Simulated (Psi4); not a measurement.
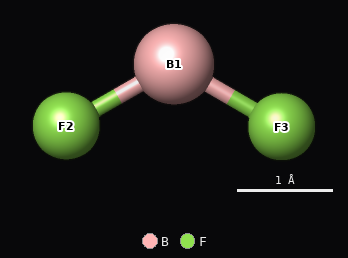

**Figure 1.** The input geometry (ball-and-stick view, seen on its broad side; atoms are numbered from 1 in the order of the input).

BF₂: geometry relaxation (part 1 of 4)

BF₂, multiplicity 2, computed with MP2/def2-SVP, UHF (Psi4 1.11).

## Log
```
gradient() will perform analytic gradient computation.
    For method 'MP2', SCF Algorithm Type (re)set to DISK_DF.

   => Loading Basis Set <=

    Name: DEF2-SVP
    Role: ORBITAL
    Keyword: BASIS

         ---------------------------------------------------------
                                   SCF
                              UHF Reference
                        1 Threads,   1525 MiB Core
         ---------------------------------------------------------

  ==> Geometry <==

    Molecular point group: c1
    Full point group: Cs

    Geometry (in Angstrom), charge = 0, multiplicity = 2:

       Center              X                  Y                   Z               Mass
    ------------   -----------------  -----------------  -----------------  -----------------
         B           -0.501682726473     0.081881428107    -0.000000000000    11.009305360000
         F           -0.037544423216    -1.144368802698     0.000000000000    18.998403162730
         F            0.328262452634     1.096919675651    -0.000000000000    18.998403162730

  Running in c1 symmetry.

  Rotational constants: A =      4.59470  B =      0.34411  C =      0.32013 [cm^-1]
  Rotational constants: A = 137745.75289  B =  10316.13631  C =   9597.36479 [MHz]
  Nuclear repulsion =   55.198496659445865

  Charge       = 0
  Multiplicity = 2
  Electrons    = 23
  Nalpha       = 12
  Nbeta        = 11

  ==> Algorithm <==

  SCF Algorithm Type is DISK_DF.
  DIIS enabled.
  MOM disabled.
  Fractional occupation disabled.
  Guess Type is SAD.
  Energy threshold   = 1.00e-10
  Density threshold  = 1.00e-10
  Integral threshold = 1.00e-12

  ==> Primary Basis <==

  Basis Set: DEF2-SVP
    Blend: DEF2-SVP
    Number of shells: 18
    Number of basis functions: 42
    Number of Cartesian functions: 45
    Spherical Harmonics?: true
    Max angular momentum: 2

   => Loading Basis Set <=

    Name: (DEF2-SVP AUX)
    Role: JKFIT
    Keyword: DF_BASIS_SCF

  ==> Integral Setup <==

  ==> DiskDFJK: Density-Fitted J/K Matrices <==

    J tasked:                  Yes
    K tasked:                  Yes
    wK tasked:                  No
    Integrals threads:           1
    Memory [MiB]:             1144
    Algorithm:                Core
    Integral Cache:           SAVE
    Schwarz Cutoff:          1E-12
    Fitting Condition:       1E-10

   => Auxiliary Basis Set <=

  Basis Set: (DEF2-SVP AUX)
    Blend: DEF2-UNIVERSAL-JKFIT
    Number of shells: 75
    Number of basis functions: 229
    Number of Cartesian functions: 275
    Spherical Harmonics?: true
    Max angular momentum: 4

  Minimum eigenvalue in the overlap matrix is 2.7070494189E-02.
  Reciprocal condition number of the overlap matrix is 8.2059274724E-03.
    Using symmetric orthogonalization.

  ==> Pre-Iterations <==

  SCF Guess: Superposition of Atomic Densities via on-the-fly atomic UHF (no occupation information).

   -------------------------
    Irrep   Nso     Nmo
   -------------------------
     A         42      42
   -------------------------
    Total      42      42
   -------------------------

  ==> Iterations <==

                           Total Energy        Delta E     RMS |[F,P]|

   @DF-UHF iter SAD:  -222.60158118349023   -2.22602e+02   0.00000e+00
   @DF-UHF iter   1:  -223.38145294251191   -7.79872e-01   8.71272e-03 DIIS/ADIIS
   @DF-UHF iter   2:  -223.41853470976059   -3.70818e-02   5.32001e-03 DIIS/ADIIS
   @DF-UHF iter   3:  -223.43432825056681   -1.57935e-02   5.90549e-04 DIIS/ADIIS
   @DF-UHF iter   4:  -223.43492602842406   -5.97778e-04   1.50006e-04 DIIS/ADIIS
   @DF-UHF iter   5:  -223.43499253689259   -6.65085e-05   4.96125e-05 DIIS
   @DF-UHF iter   6:  -223.43500018395565   -7.64706e-06   1.45573e-05 DIIS
   @DF-UHF iter   7:  -223.43500074887038   -5.64915e-07   4.87313e-06 DIIS
   @DF-UHF iter   8:  -223.43500080813169   -5.92613e-08   1.10993e-06 DIIS
   @DF-UHF iter   9:  -223.43500081144342   -3.31173e-09   2.96570e-07 DIIS
   @DF-UHF iter  10:  -223.43500081166218   -2.18762e-10   7.09332e-08 DIIS
   @DF-UHF iter  11:  -223.43500081167366   -1.14824e-11   1.58039e-08 DIIS
   @DF-UHF iter  12:  -223.43500081167423   -5.68434e-13   4.28775e-09 DIIS
   @DF-UHF iter  13:  -223.43500081167434   -1.13687e-13   1.93710e-09 DIIS
   @DF-UHF iter  14:  -223.43500081167414    1.98952e-13   4.34184e-10 DIIS
   @DF-UHF iter  15:  -223.43500081167443   -2.84217e-13   1.30478e-10 DIIS
   @DF-UHF iter  16:  -223.43500081167431    1.13687e-13   3.92532e-11 DIIS
  Energy and wave function converged.

  ==> Post-Iterations <==

   @Spin Contamination Metric:   2.106810221E-03
   @S^2 Expected:                7.500000000E-01
   @S^2 Observed:                7.521068102E-01
   @S   Expected:                5.000000000E-01
   @S   Observed:                5.000000000E-01

    Orbital Energies [Eh]
    ---------------------

    Alpha Occupied:

       1A    -26.326423     2A    -26.326404     3A     -7.763999
       4A     -1.642384     5A     -1.612433     6A     -0.836790
       7A     -0.789355     8A     -0.753130     9A     -0.730568
      10A     -0.673984    11A     -0.673513    12A     -0.414314

    Alpha Virtual:

      13A      0.112413    14A      0.244771    15A      0.252982
      16A      0.337217    17A      0.431784    18A      0.662010
      19A      0.700717    20A      1.223339    21A      1.239539
      22A      1.314198    23A      1.344024    24A      1.348067
      25A      1.498147    26A      1.526453    27A      1.570838
      28A      1.600786    29A      1.777653    30A      1.789021
      31A      1.919938    32A      2.059586    33A      3.401713
      34A      3.406351    35A      3.415565    36A      3.445960
      37A      3.549472    38A      3.649429    39A      3.790085
      40A      3.953358    41A      4.176145    42A      4.265722

    Beta Occupied:

       1A    -26.322814     2A    -26.322790     3A     -7.738433
       4A     -1.631481     5A     -1.601691     6A     -0.825587
       7A     -0.770639     8A     -0.728298     9A     -0.715906
      10A     -0.677273    11A     -0.662777

    Beta Virtual:

      12A      0.069026    13A      0.161778    14A      0.263568
      15A      0.282328    16A      0.447803    17A      0.458269
      18A      0.676549    19A      0.760986    20A      1.281259
      21A      1.296211    22A      1.331593    23A      1.355921
      24A      1.358338    25A      1.502032    26A      1.540400
      27A      1.579490    28A      1.603279    29A      1.783148
      30A      1.811214    31A      1.929998    32A      2.082105
      33A      3.403208    34A      3.407688    35A      3.420243
      36A      3.450179    37A      3.562485    38A      3.650895
      39A      3.797384    40A      3.962184    41A      4.182718
      42A      4.273890

    Final Occupation by Irrep:
              A
    DOCC [    11 ]
    SOCC [     1 ]
    NA   [    12 ]
    NB   [    11 ]

  @DF-UHF Final Energy:  -223.43500081167431

   => Energetics <=

    Nuclear Repulsion Energy =             55.1984966594458655
    One-Electron Energy =                -420.7260069967127833
    Two-Electron Energy =                 142.0925095255925896
    Total Energy =                       -223.4350008116743140

  UHF NO Occupations:
  HONO-2 :   10  A 1.9995603
  HONO-1 :   11  A 1.9995143
  HONO-0 :   12  A 1.0000000
  LUNO+0 :   13  A 0.0004857
  LUNO+1 :   14  A 0.0004397
  LUNO+2 :   15  A 0.0000990
  LUNO+3 :   16  A 0.0000137

Computation Completed

Properties will be evaluated at   0.000000,   0.000000,   0.000000 [a0]

Properties computed using the SCF density matrix

 Multipole Moments:

 ------------------------------------------------------------------------------------
     Multipole            Electronic (a.u.)      Nuclear  (a.u.)        Total (a.u.)
 ------------------------------------------------------------------------------------

 L = 1.  Multiply by 2.5417464519 to convert [e a0] to [Debye]
 Dipole X            :         -0.4957639            0.2041823           -0.2915815
 Dipole Y            :          0.0809170           -0.0333253            0.0475917
 Dipole Z            :         -0.0000000            0.0000000           -0.0000000
 Magnitude           :                                                    0.2954399

 ------------------------------------------------------------------------------------

	total time  =          0 seconds =       0.00 minutes
  Constructing Basis Sets for DFOCC...

   => Loading Basis Set <=

    Name: (DEF2-SVP AUX)
    Role: RIFIT
    Keyword: DF_BASIS_CC

  Module DFOCC Options:
  ----------------------------------------------------------------------------
  ACTIVE                        => (empty)
  BASIS_RELATIVISTIC            => (empty)
  BENCH                         => (empty)
  CC_DIIS_MAX_VECS              => (empty)
  CC_DIIS_MIN_VECS              => (empty)
  CC_LAMBDA                     => (empty)
  CC_MAXITER                    => (empty)
  CC_TYPE                       => (empty)
  CHOLESKY                      => (empty)
  CHOLESKY_TOLERANCE            => (empty)
  CI_TYPE                       => (empty)
  COMPUT_S2                     => (empty)
  CUBEPROP_BASIS_FUNCTIONS      => (empty)
  CUBEPROP_FILEPATH             => (empty)
  CUBEPROP_ISOCONTOUR_THRESHOLD => (empty)
  CUBEPROP_ORBITALS             => (empty)
  CUBEPROP_TASKS                => (empty)
  CUBIC_BASIS_TOLERANCE         => (empty)
  CUBIC_BLOCK_MAX_POINTS        => (empty)
  CUBIC_GRID_OVERAGE            => (empty)
  CUBIC_GRID_SPACING            => (empty)
  CUTOFF                        => (empty)
  DDX                           => (empty)
  DEBUG                         => (empty)
  DERTYPE                       => FIRST           !
  DF_BASIS_CC                   => (empty)
  DIE_IF_NOT_CONVERGED          => (empty)
  DKH_ORDER                     => (empty)
  DOCC                          => (empty)
  DO_DIIS                       => (empty)
  DO_LEVEL_SHIFT                => (empty)
  DO_SCS                        => FALSE           !
  DO_SOS                        => FALSE           !
  E3_SCALE                      => (empty)
  EKT_IP                        => (empty)
  EXTERNAL_POTENTIAL_SYMMETRY   => (empty)
  E_CONVERGENCE                 => 1e-08           !
  FREEZE_CORE                   => (empty)
  FREEZE_CORE_POLICY            => (empty)
  FROZEN_DOCC                   => (empty)
  FROZEN_UOCC                   => (empty)
  HESS_TYPE                     => (empty)
  INTEGRAL_CUTOFF               => (empty)
  INTEGRAL_PACKAGE              => (empty)
  LEVEL_SHIFT                   => (empty)
  LINEQ_SOLVER                  => (empty)
  LITERAL_CFOUR                 => (empty)
  LS_THC_BASIS_TOLERANCE        => (empty)
  LS_THC_DF                     => (empty)
  LS_THC_PRUNING_SCHEME         => (empty)
  LS_THC_RADIAL_POINTS          => (empty)
  LS_THC_SPHERICAL_POINTS       => (empty)
  LS_THC_S_EPSILON              => (empty)
  LS_THC_WEIGHTS_TOLERANCE      => (empty)
  MAT_NUM_COLUMN_PRINT          => (empty)
  MAX_MOGRAD_CONVERGENCE        => (empty)
  MAX_RADIAL_MOMENT             => (empty)
  MBIS_D_CONVERGENCE            => (empty)
  MBIS_MAXITER                  => (empty)
  MBIS_PRUNING_SCHEME           => (empty)
  MBIS_RADIAL_POINTS            => (empty)
  MBIS_SPHERICAL_POINTS         => (empty)
  MOLDEN_WITH_VIRTUAL           => (empty)
  MOLDEN_WRITE                  => (empty)
  MO_DIIS_NUM_VECS              => (empty)
  MO_MAXITER                    => (empty)
  MO_STEP_MAX                   => (empty)
  MP2_AMP_TYPE                  => (empty)
  MP2_OS_SCALE                  => (empty)
  MP2_SOS_SCALE                 => (empty)
  MP2_SOS_SCALE2                => (empty)
  MP2_SS_SCALE                  => (empty)
  MP2_TYPE                      => (empty)
  MP_TYPE                       => (empty)
  NAT_ORBS                      => FALSE           !
  NUM_FROZEN_DOCC               => 3               !
  NUM_FROZEN_UOCC               => (empty)
  NUM_GPUS                      => (empty)
  OCC_ORBS_PRINT                => (empty)
  OEPROP                        => (empty)
  OO_SCALE                      => (empty)
  OPT_METHOD                    => (empty)
  ORBITAL_OPTIMIZER_PACKAGE     => (empty)
  ORB_OPT                       => FALSE           !
  ORB_RESP_SOLVER               => (empty)
  ORTH_TYPE                     => (empty)
  PARENT_SYMMETRY               => (empty)
  PCG_BETA_TYPE                 => (empty)
  PCG_CONVERGENCE               => (empty)
  PCG_MAXITER                   => (empty)
  PCM                           => (empty)
  PE                            => (empty)
  PPL_TYPE                      => (empty)
  PRINT                         => (empty)
  PRINT_NOONS                   => (empty)
  PROPERTIES                    => (empty)
  PROPERTIES_ORIGIN             => (empty)
  PUREAM                        => (empty)
  QCHF                          => (empty)
  QC_MODULE                     => (empty)
  RAS1                          => (empty)
  RAS2                          => (empty)
  RAS3                          => (empty)
  RAS4                          => (empty)
  READ_SCF_3INDEX               => (empty)
  REGULARIZATION                => (empty)
  REG_PARAM                     => (empty)
  RELATIVISTIC                  => (empty)
  REMP_A                        => (empty)
  RESTRICTED_DOCC               => (empty)
  RESTRICTED_UOCC               => (empty)
  RMS_MOGRAD_CONVERGENCE        => (empty)
  R_CONVERGENCE                 => (empty)
  SCF_TYPE                      => DISK_DF         !
  SCREENING                     => (empty)
  SCS_TYPE                      => (empty)
  SOCC                          => (empty)
  SOS_TYPE                      => (empty)
  TRIPLES_IABC_TYPE             => (empty)
  WFN                           => (empty)
  WFN_TYPE                      => DF-OMP2         !
  WRITER_FILE_LABEL             => (empty)
  ZORA_BASIS_TOLERANCE          => (empty)
  ZORA_NR_DEBUG                 => (empty)
  ZORA_PRUNING_SCHEME           => (empty)
  ZORA_RADIAL_POINTS            => (empty)
  ZORA_SPHERICAL_POINTS         => (empty)

	Warning: cc_lambda option is changed to TRUE
	For this residual convergence, default PCG convergence is:     1.00e-07
	For this energy convergence, default residual convergence is:     3.16e-07

 ==============================================================================
 ==============================================================================
 ==============================================================================

                       DF-MP2

 ==============================================================================
 ==============================================================================
 ==============================================================================

	MO spaces...

	 FC   AOCC   BOCC  AVIR   BVIR   FV
	------------------------------------------
	  3     9     8    30     31     0
	Reading DF integrals from disk ...
	Number of basis functions in the DF-HF basis: 229
	Number of basis functions in the DF-CC basis: 144

	Minimum required memory for amplitudes:      1.67 MB

	Computing DF-MP2 energy using SCF MOs (Canonical DF-MP2)...
	=======================================================================
	Nuclear Repulsion Energy (a.u.)    :    55.19849665944587
	DF-HF Energy (a.u.)                :  -223.43500081167431
	REF Energy (a.u.)                  :  -223.43500081167431
	Alpha-Alpha Contribution (a.u.)    :    -0.06200576639143
	Alpha-Beta Contribution (a.u.)     :    -0.30788640115108
	Beta-Beta Contribution (a.u.)      :    -0.05870743256378
	Scaled_SS Correlation Energy (a.u.):    -0.04023773298507
	Scaled_OS Correlation Energy (a.u.):    -0.36946368138130
	DF-SCS-MP2 Total Energy (a.u.)     :  -223.84470222604068
	DF-SOS-MP2 Total Energy (a.u.)     :  -223.83525313317071
	DF-SCS(N)-MP2 Total Energy (a.u.)  :  -223.64745604183548
	DF-MP2 Correlation Energy (a.u.)   :    -0.42859960010629
	DF-MP2 Total Energy (a.u.)         :  -223.86360041178060
	=======================================================================

	Computing unrelaxed response density matrices...

	Forming independent-pairs...
	Number of alpha independent-pairs:360
	Number of beta independent-pairs :341
	Computing the generalized Fock matrix (GFM)...
	Computing the orbital gradient...
	Forming effective orbital gradient...
	Solving orbital Z-vector equations...

	            PCG Solver
	   ------------------------------
	Iter     RMS Z Vector        RMS Residual
	----    ---------------    ---------------
	  1         6.41e-04         8.99e-04
	  2         5.78e-04         1.99e-04
	  3         9.49e-05         5.62e-05
	  4         1.74e-05         1.64e-05
	  5         6.94e-06         3.38e-06
	  6         1.36e-06         5.43e-07
	  7         2.20e-07         1.38e-07
	  8         5.09e-08         4.73e-08

	Computing the relaxed PDMs and GFM...

	total time  =          1 seconds =       0.02 minutes

	Forming Gamma^tilde...
	Backtransforming OPDM, TPDM, and GFM to the AO basis...

	total time  =          0 seconds =       0.00 minutes
    Molecular point group: c1
    Full point group: Cs

    Geometry (in Bohr), charge = 0, multiplicity = 2:

       Center              X                  Y                   Z
    ------------   -----------------  -----------------  -----------------
         B           -0.948042954906     0.154733473884    -0.000000000000
         F           -0.070948677416    -2.162543623617     0.000000000000
         F            0.620326132750     2.072877768607    -0.000000000000

  -Total gradient:
     Atom            X                  Y                   Z
    ------   -----------------  -----------------  -----------------
       1       -0.000917070580     0.000150316440     0.000000000000
       2        0.001201244200     0.004474270255    -0.000000000000
       3       -0.000284173620    -0.004624586695    -0.000000000000

    			-----------------------------------------

    			 OPTKING 3.0: for geometry optimizations

    			        with contributions from

    			-----------------------------------------

	                            ===> Fragment 1 <==

	 Z (Atomic Numbers)          Masses                          Geom
	       5.000000            11.009305         -0.94804295  0.15473347 -0.00000000
	       9.000000            18.998403         -0.07094868 -2.16254362  0.00000000
	       9.000000            18.998403          0.62032613  2.07287777 -0.00000000

	 - Coordinate -           - BOHR/RAD -       - ANG/DEG -
	 R(1,2)           =         2.477714           1.311150
	 R(1,3)           =         2.477712           1.311149
	 B(2,1,3)         =         2.094345         119.997119
```

Time and hardware: the Psi4 run behind this (3 atoms in its input) took 7.5 s of wall time on one thread of Intel Xeon Platinum 8259CL (Skylake/Cascade Lake). The host was shared, so the time is rough.
